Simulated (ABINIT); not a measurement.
**GaF: effective mass calculation (part 1 of 2)**

System: GaF (F-43m, 2 atoms in the cell).
Method: Kohn-Sham DFT of a periodic cell, PBE, PseudoDojo NC SR PBE v0.4.1 standard, no spin polarisation (ABINIT 10.8.3).

The structure was built on a prototype by a generator; it need not be a known phase.

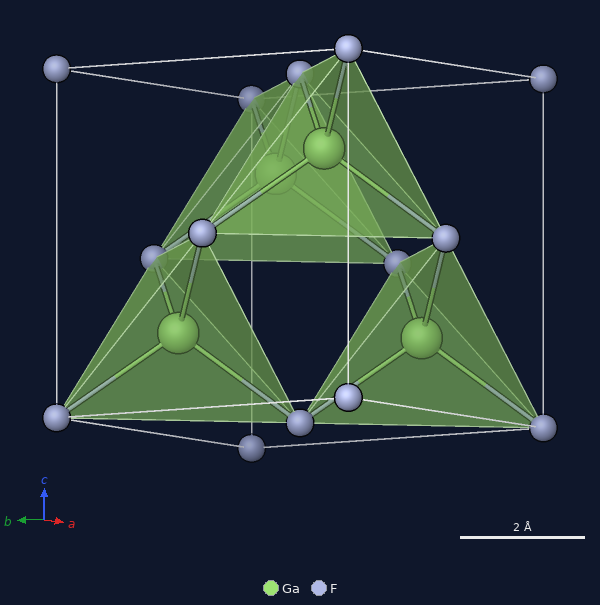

Figure 1. The input geometry (polyhedral view of the cell 4 times as large as that of the calculation, set on its symmetry axes, seen at an oblique angle; polyhedra are completed across the faces of the cell). An atom can appear more than once, as a periodic image.

**Input**
```
# Datasets
ndtset 3

# Pseudopotentials
pp_dirpath "./"
pseudos "Ga.upf, F.upf"

# Structure
acell 4.0251912098 4.0251912098 4.0251912098 Angstrom
rprim
     0.0000000000     0.7071067812     0.7071067812
     0.7071067812     0.0000000000     0.7071067812
     0.7071067812     0.7071067812     0.0000000000
ntypat 2
znucl 31 9
natom 2
typat 1 2
xred
            1/4            1/4            1/4
            0.0            0.0            0.0

# Plane-wave basis
ecut 1088.455450 eV

# Exchange and correlation
ixc 11

# Bands and occupations
occopt 1

# SCF cycle
nstep 80
diemac 6.0

# Output
iomode 3
prteig 0
prtebands 0

# Dataset 1: ground state
kptopt1 1
ngkpt1 6 6 6
nshiftk1 1
shiftk1 0.0 0.0 0.0
nband1 10
tolvrs1 1.0e-14
prtden1 1
prtwf1 0

# Datasets 2 and 3: the band edges
kptopt2 0
nkpt2 2
kpt2
  -1/3 1/2 1/6
  1/2 1/2 0.0
istwfk2 2*1
nband2 16
getden2 1
kptopt3 0
nkpt3 2
kpt3
  -1/3 1/2 1/6
  1/2 1/2 0.0
istwfk3 2*1
nband3 16
getden3 1

# Dataset 2: bands at fixed density
iscf2 -2
nbdbuf2 2
tolwfr2 1.0e-20
nstep2 200

# Dataset 3: effective masses
iscf3 -3
getwfk3 2
rfelfd3 2
rfdir3 1 1 1
nqpt3 1
qpt3 0.0 0.0 0.0
tolwfr3 1.0e-20
nbdbuf3 2
nstep3 200
efmas3 1
efmas_bands3 10 10 11 11
efmas_calc_dirs3 1
efmas_n_dirs3 5
efmas_dirs3
  1 0 0
  0 1 0
  0 0 1
  1 1 0
  1 1 1
efmas_ntheta3 60
prtwf3 0
prtden3 0
prtpot3 0
```

Machine: 1 thread of Arm Neoverse V1, 24 GiB of memory available, shared host.

Launched with:
```bash
abinit run.abi > log 2>&1
```

**The program's output**
```
.Version 10.8.3 of ABINIT
 DATASET    1 : space group F-4 3 m (#216); Bravais cF (face-center cubic)
================================================================================
 Values of the parameters that define the memory need for DATASET  1.
     intxc =       0    ionmov =       0      iscf =       7    lmnmax =       6
     lnmax =       6     mgfft =      45  mpssoang =       3    mqgrid =    3001
     natom =       2  nloc_mem =       1    nspden =       1   nspinor =       1
    nsppol =       1      nsym =      24    n1xccc =    2501    ntypat =       2
    occopt =       1   xclevel =       2
       mpw =        3776          nfft =       91125          nkpt =          16
================================================================================
================================================================================

 DATASET    2 : space group F-4 3 m (#216); Bravais cF (face-center cubic)
================================================================================
 Values of the parameters that define the memory need for DATASET  2.
     intxc =       0    ionmov =       0      iscf =      -2    lmnmax =       6
     lnmax =       6     mgfft =      45  mpssoang =       3    mqgrid =    3001
     natom =       2  nloc_mem =       1    nspden =       1   nspinor =       1
    nsppol =       1      nsym =      24    n1xccc =    2501    ntypat =       2
    occopt =       1   xclevel =       2
       mpw =        3812          nfft =       91125          nkpt =           2
================================================================================
================================================================================

 DATASET    3 : space group F-4 3 m (#216); Bravais cF (face-center cubic)
================================================================================
 Values of the parameters that define the memory need for DATASET  3 (RF).
     intxc =       0      iscf =      -3    lmnmax =      18     lnmax =       6
     mgfft =      45  mpssoang =       3    mqgrid =    3001     natom =       2
  nloc_mem =       1    nspden =       1   nspinor =       1    nsppol =       1
      nsym =      24    n1xccc =    2501    ntypat =       2    occopt =       1
   xclevel =       2
      nfft =       91125          nkpt =           2
================================================================================
================================================================================

--------------------------------------------------------------------------------
------------- Echo of variables that govern the present computation ------------
--------------------------------------------------------------------------------
 -outvars: echo values of preprocessed input variables --------
            acell      7.6065089909E+00  7.6065089909E+00  7.6065089909E+00 Bohr
              amu      6.97230000E+01  1.89984032E+01
           diemac      6.00000000E+00
             ecut      4.00000000E+01 Hartree
           getden1          0
           getden2          1
           getden3          1
           getwfk1          0
           getwfk2          0
           getwfk3          2
             iscf1          7
             iscf2         -2
             iscf3         -3
              ixc          11
           jdtset        1    2    3
           kptopt1          1
           kptopt2          0
           kptopt3          0
         kptrlatt        6    0    0      0    6    0      0    0    6
          kptrlen1     4.56390539E+01
          kptrlen2     3.00000000E+01
          kptrlen3     3.00000000E+01
            natom           2
            nband1         10
            nband2         16
            nband3         16
           nbdbuf1          0
           nbdbuf2          2
           nbdbuf3          2
           ndtset           3
            ngfft          45      45      45
             nkpt1         16
             nkpt2          2
             nkpt3          2
             nqpt1          0
             nqpt2          0
             nqpt3          1
            nstep1         80
            nstep2        200
            nstep3        200
             nsym          24
           ntypat           2
        optdriver1          0
        optdriver2          0
        optdriver3          1
           prtden1          1
           prtden2          1
           prtden3          0
        prtebands           0
           prteig           0
            prtwf1          0
            prtwf2          1
            prtwf3          0
           rfelfd1          0
           rfelfd2          0
           rfelfd3          2
            rprim      0.0000000000E+00  7.0710678120E-01  7.0710678120E-01
                       7.0710678120E-01  0.0000000000E+00  7.0710678120E-01
                       7.0710678120E-01  7.0710678120E-01  0.0000000000E+00
           shiftk1     0.00000000E+00  0.00000000E+00  0.00000000E+00
           shiftk2     5.00000000E-01  5.00000000E-01  5.00000000E-01
           shiftk3     5.00000000E-01  5.00000000E-01  5.00000000E-01
          spgroup         216
           tolvrs1     1.00000000E-14
           tolvrs2     0.00000000E+00
           tolvrs3     0.00000000E+00
           tolwfr1     0.00000000E+00
           tolwfr2     1.00000000E-20
           tolwfr3     1.00000000E-20
            typat      1  2
           useylm1          0
           useylm2          0
           useylm3          1
           xangst      1.4231200000E+00  1.4231200000E+00  1.4231200000E+00
                       0.0000000000E+00  0.0000000000E+00  0.0000000000E+00
            xcart      2.6893070444E+00  2.6893070444E+00  2.6893070444E+00
                       0.0000000000E+00  0.0000000000E+00  0.0000000000E+00
             xred      2.5000000000E-01  2.5000000000E-01  2.5000000000E-01
                       0.0000000000E+00  0.0000000000E+00  0.0000000000E+00
            znucl       31.00000    9.00000

================================================================================

 chkinp: Checking input parameters for consistency, jdtset=   1.

 chkinp: Checking input parameters for consistency, jdtset=   2.

 chkinp: Checking input parameters for consistency, jdtset=   3.

================================================================================
== DATASET  1 ==================================================================

--- !DatasetInfo
iteration_state: {dtset: 1, }
dimensions: {natom: 2, nkpt: 16, mband: 10, nsppol: 1, nspinor: 1, nspden: 1, mpw: 3776, }
cutoff_energies: {ecut:  40.0, pawecutdg:  -1.0, }
electrons: {nelect:   2.00000000E+01, charge:   0.00000000E+00, occopt:   1.00000000E+00, tsmear:   1.00000000E-02, }
meta: {optdriver: 0, ionmov: 0, optcell: 0, iscf: 7, paral_kgb: 0, }
...

 Exchange-correlation functional for the present dataset will be:
  GGA: Perdew-Burke-Ernzerhof functional - ixc=11
  J.P.Perdew, K.Burke, M.Ernzerhof, PRL 77, 3865 (1996)

 Real(R)+Recip(G) space primitive vectors, cartesian coordinates (Bohr,Bohr^-1):
 R(1)=  0.0000000  5.3786141  5.3786141  G(1)= -0.0929607  0.0929608  0.0929608
 R(2)=  5.3786141  0.0000000  5.3786141  G(2)=  0.0929608 -0.0929607  0.0929608
 R(3)=  5.3786141  5.3786141  0.0000000  G(3)=  0.0929608  0.0929608 -0.0929607
 Unit cell volume ucvol=  3.1120112E+02 bohr^3
 Angles (23,13,12)=  6.00000000E+01  6.00000000E+01  6.00000000E+01 degrees

 getcut: wavevector=  0.0000  0.0000  0.0000  ngfft=  45  45  45
         ecut(hartree)=     40.000   => boxcut(ratio)=   2.03176

--- Pseudopotential description ------------------------------------------------
- pspini: atom type   1  psp file is ./Ga.upf
  31.00000  13.00000  171031                  znucl, zion, pspdat
12 -101130 2 -1 1902                          pspcod,pspxc,lmax,lloc,mmax
     nproj     2     2     2

- pspini: atom type   2  psp file is ./F.upf
   9.00000   7.00000  171031                  znucl, zion, pspdat
12 -101130 2 -1 832                           pspcod,pspxc,lmax,lloc,mmax
     nproj     2     2     1

   5.91406764E+02                                ecore*ucvol(ha*bohr**3)
--------------------------------------------------------------------------------

================================================================================

--- !BeginCycle
iteration_state: {dtset: 1, }
solver: {iscf: 7, nstep: 80, nline: 4, wfoptalg: 0, }
tolerances: {tolvrs: 1.00E-14, }
...

     iter   Etot(hartree)      deltaE(h)  residm     vres2
 ETOT  1  -93.994456003987    -9.399E+01 6.043E-01 1.546E+04
 ETOT  2  -92.262932758807     1.732E+00 7.269E-02 5.666E+04
 ETOT  3  -100.07386812834    -7.811E+00 5.416E-01 4.924E+03
 ETOT  4  -100.85846819085    -7.846E-01 3.684E-01 2.091E+03
 ETOT  5  -101.01203692389    -1.536E-01 1.132E-02 1.126E+03
 ETOT  6  -101.07934902247    -6.731E-02 1.127E-03 6.037E+02
 ETOT  7  -101.10861658299    -2.927E-02 7.222E-05 3.305E+02
 ETOT  8  -101.13655735648    -2.794E-02 1.404E-04 7.940E+01
 ETOT  9  -101.13965905469    -3.102E-03 2.053E-05 5.126E+01
 ETOT 10  -101.14554558030    -5.887E-03 7.284E-05 7.749E-02
 ETOT 11  -101.14556603275    -2.045E-05 1.902E-06 1.522E-02
 ETOT 12  -101.14556696195    -9.292E-07 1.253E-07 5.539E-03
 ETOT 13  -101.14556777396    -8.120E-07 2.707E-08 2.788E-04
 ETOT 14  -101.14556779586    -2.190E-08 1.469E-09 1.862E-05
 ETOT 15  -101.14556779819    -2.337E-09 1.829E-10 7.922E-07
 ETOT 16  -101.14556779826    -6.980E-11 1.332E-11 5.683E-08
 ETOT 17  -101.14556779825     7.901E-12 1.476E-12 2.974E-09
 ETOT 18  -101.14556779826    -2.174E-12 9.012E-14 4.131E-10
 ETOT 19  -101.14556779826    -2.174E-12 1.390E-14 1.630E-11
 ETOT 20  -101.14556779827    -7.674E-12 1.061E-15 1.063E-12
 ETOT 21  -101.14556779826     5.969E-12 1.458E-16 4.492E-14
 ETOT 22  -101.14556779826    -3.098E-12 1.682E-17 5.195E-15

 At SCF step   22       vres2   =  5.20E-15 < tolvrs=  1.00E-14 =>converged.

 Cartesian components of stress tensor (hartree/bohr^3)
  sigma(1 1)=  3.39782340E-06  sigma(3 2)=  0.00000000E+00
  sigma(2 2)=  3.39782340E-06  sigma(3 1)=  0.00000000E+00
  sigma(3 3)=  3.39782340E-06  sigma(2 1)=  0.00000000E+00

--- !ResultsGS
iteration_state: {dtset: 1, }
comment   : Summary of ground state results
lattice_vectors:
- [  0.0000000,   5.3786141,   5.3786141, ]
- [  5.3786141,   0.0000000,   5.3786141, ]
- [  5.3786141,   5.3786141,   0.0000000, ]
lattice_lengths: [   7.60651,    7.60651,    7.60651, ]
lattice_angles: [ 60.000,  60.000,  60.000, ] # degrees, (23, 13, 12)
lattice_volume:   3.1120112E+02
convergence: {deltae: -3.098E-12, res2:  5.195E-15, residm:  1.682E-17, diffor: null, }
etotal    :  -1.01145568E+02
entropy   :   0.00000000E+00
fermie    :   3.08775565E-03
cartesian_stress_tensor: # hartree/bohr^3
- [  3.39782340E-06,   0.00000000E+00,   0.00000000E+00, ]
- [  0.00000000E+00,   3.39782340E-06,   0.00000000E+00, ]
- [  0.00000000E+00,   0.00000000E+00,   3.39782340E-06, ]
pressure_GPa:  -9.9967E-02
xred      :
- [  2.5000E-01,   2.5000E-01,   2.5000E-01, Ga]
- [  0.0000E+00,   0.0000E+00,   0.0000E+00,  F]
cartesian_forces: # hartree/bohr
- [ -5.00620639E-29,  -5.00620639E-29,   1.50186192E-28, ]
- [  5.00620639E-29,   5.00620639E-29,  -1.50186192E-28, ]
force_length_stats: {min:   1.66037082E-28, max:   1.66037082E-28, mean:   1.66037082E-28, }
...

 Integrated electronic density in atomic spheres:
 ------------------------------------------------
 Atom  Sphere_radius  Integrated_density
    1        2.00000         10.72444567
    2        2.00000          6.95718140
================================================================================

 ----iterations are completed or convergence reached----

 Mean square residual over all n,k,spin=   23.238E-20; max=  16.815E-18
 reduced coordinates (array xred) for    2 atoms
       0.250000000000      0.250000000000      0.250000000000
       0.000000000000      0.000000000000      0.000000000000
 rms dE/dt=  7.6160E-28; max dE/dt=  1.0771E-27; dE/dt below (all hartree)
    1      -0.000000000000     -0.000000000000      0.000000000000
    2       0.000000000000      0.000000000000      0.000000000000

 cartesian coordinates (angstrom) at end:
    1      1.42312000003811     1.42312000003811     1.42312000003811
    2      0.00000000000000     0.00000000000000     0.00000000000000

 cartesian forces (hartree/bohr) at end:
    1     -0.00000000000000    -0.00000000000000     0.00000000000000
    2      0.00000000000000     0.00000000000000    -0.00000000000000
 frms,max,avg= 9.5861554E-29 1.5018619E-28   0.000E+00  0.000E+00  0.000E+00 h/b

 cartesian forces (eV/Angstrom) at end:
    1     -0.00000000000000    -0.00000000000000     0.00000000000000
    2      0.00000000000000     0.00000000000000    -0.00000000000000
 frms,max,avg= 4.9293993E-27 7.7228845E-27   0.000E+00  0.000E+00  0.000E+00 e/A
 length scales=  7.606508990933  7.606508990933  7.606508990933 bohr
              =  4.025191209800  4.025191209800  4.025191209800 angstroms
 Fermi (or HOMO) energy (hartree) =   0.00309   Average Vxc (hartree)=  -0.29408
 Eigenvalues (hartree) for nkpt=  16  k points:
 kpt#   1, nband= 10, wtk=  0.00463, kpt=  0.0000  0.0000  0.0000 (reduced coord)
  -0.79608   -0.49145   -0.49145   -0.49145   -0.49074   -0.49074   -0.14094   -0.11618
  -0.11618   -0.11618
 prteigrs : prtvol=0 or 1, do not print more k-points.

--- !EnergyTerms
iteration_state     : {dtset: 1, }
comment             : Components of total free energy in Hartree
kinetic             :  7.86669404603583E+01
hartree             :  3.55638526005765E+01
xc                  : -2.63852727502161E+01
Ewald energy        : -5.32410514958783E+01
psp_core            :  1.90040050073167E+00
local_psp           : -9.69328807258341E+01
non_local_psp       : -4.07175563880010E+01
total_energy        : -1.01145567798263E+02
total_energy_eV     : -2.75231111242759E+03
band_energy         : -7.41759064738851E+00
...

 Cartesian components of stress tensor (hartree/bohr^3)
  sigma(1 1)=  3.39782340E-06  sigma(3 2)=  0.00000000E+00
  sigma(2 2)=  3.39782340E-06  sigma(3 1)=  0.00000000E+00
  sigma(3 3)=  3.39782340E-06  sigma(2 1)=  0.00000000E+00
```

Cost: the ABINIT run behind this (2 atoms in its input) took 55 s on one thread of Arm Neoverse V1. The machine was shared, so the time is rough.
